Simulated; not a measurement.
# Bands of PtSe₂ along high-symmetry lines under strain

A single layer of PtSe₂ with a hexagonal cell, 2.6 Å from its lowest to its highest nuclei, a = 3.703 Å in the plane. Calculated with the PBEsol functional (a plane-wave cutoff of 420 eV and 12 × 12 × 1 k-points). Changes of the cell edges count from the unstrained cell. Each panel has its zero at its own valence-band top.

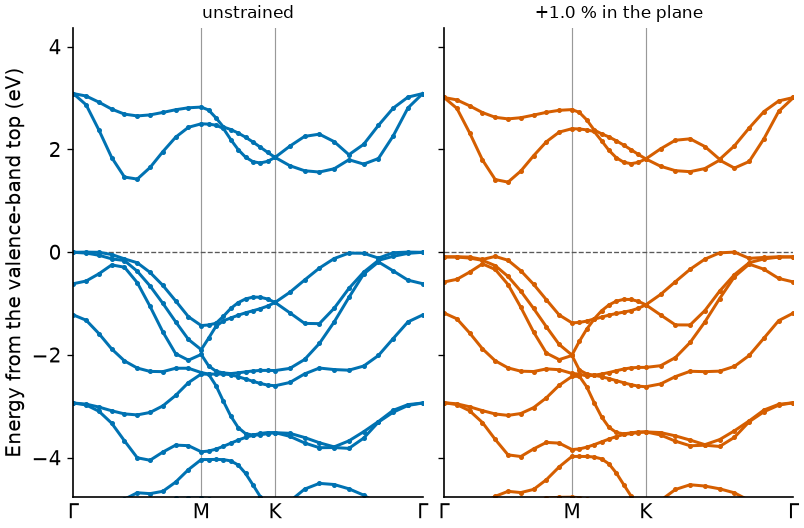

```
               cell  gap on the path (eV)  smallest vertical gap (eV)                                     valence top                               conduction bottom
         unstrained                  1.42                        1.59  between Γ and K (about 10 % of the way from Γ)  between Γ and M (about 50 % of the way from Γ)
+1.0 % in the plane                  1.36                        1.50  between Γ and K (about 40 % of the way from Γ)  between Γ and M (about 50 % of the way from Γ)
```

The gap on this path is largest in the unstrained cell, 1.42 eV, and smallest at +1.0 % in the plane, 1.36 eV. PBEsol as a rule gives too small a gap, so the measured one is probably larger. Spin–orbit coupling is left out.

Wall times of the underlying runs (SCF and bands, PBEsol, PtSe2, 3 atoms, k-mesh 12×12×1, cutoff 420 eV): 2 runs, 16 to 17 s each, on 16 threads of Arm Neoverse V2, shared host.
